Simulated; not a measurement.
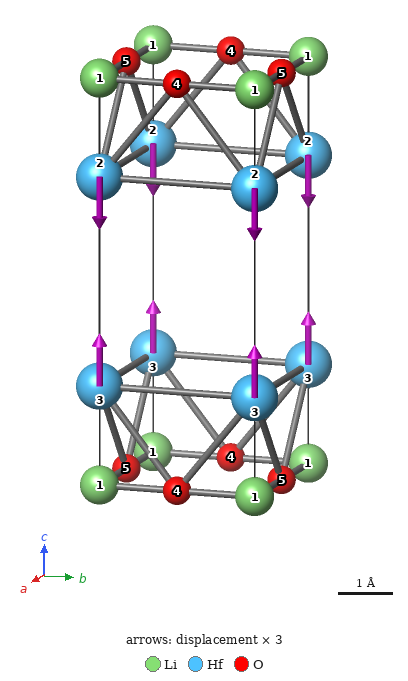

This is a relaxation of solid LiHf2O2 (a generated structure, set up in P4/mmm) (coarse preliminary run). The starting structure is drawn; purple arrows show the displacements (the part carried along by the change of the cell is left out), 3 times their true length.

Style: ball-and-stick. Shown: the cell of the calculation, slightly off an axis.

The calculation used DFT PBE, scalar-relativistic, plane waves, PAW. (plane-wave cutoff 420 eV; k-point mesh 6 × 6 × 2; occupations gaussian; smearing width 0.1 eV; no spin polarisation; cell and atoms relaxed; force threshold 0.04 eV/Å; at most 70 steps)

Question: Which element moves most?

Answer: Hafnium: up to 0.34 Å, against 0.00 Å for lithium.

Question: What happened in the run?

Answer: The energy falls by 458 meV per atom in 6 accepted moves (8 points after the start). Largest force component: 3.2 eV/Å at the start, 0.0066 eV/Å at the end. Pressure: 24.72 GPa at the start and 0.25 GPa at the end. The SCF was repeated twice at an unchanged geometry on a basis and grid sized afresh for the cell, which shifted the energy by 15.3 meV per atom at most. The largest moves relative to the cell, 0.34 Å, are those of Hf2 and Hf3. Hf3 goes along +c. Li and O stay in place. Cell: a = b 3.065 → 3.397 Å (+10.8 %), c 7.778 → 6.900 Å (−11.3 %). Volume +9.0 %. Among the contacts that change: Hf2–Hf3 3.995 → 2.868 Å, Hf2–Hf2 3.065 → 3.397 Å, Hf2–O4 2.434 → 2.636 Å, Li1–O4 1.533 → 1.699 Å. New near contacts form: Hf2–Hf3 (4.00 → 2.87 Å). Among the angles between lasting bonds that change: Hf2–O4–Hf2 78.0° → 80.2°, Hf2–O4–Hf3 102.0° → 99.8°. The space group stays P4/mmm (No. 123).

Limits of the set-up: the k-point mesh may be coarse for a cell with partly filled bands; without a dispersion correction the spacing of layers or molecules that only dispersion holds together is unreliable.

Run time: the PBE cell relaxation behind this (5 atoms in its input) took 40 s on one thread of Arm Neoverse V2, with a peak memory of 0.37 GiB. Launch command: `dft run input.yaml --threads 1 --pin off --max-ram 2560MiB --backend cpu --events-out ev --progress --plain --runs-dir out`. The host was shared with other jobs. The program was a development build.
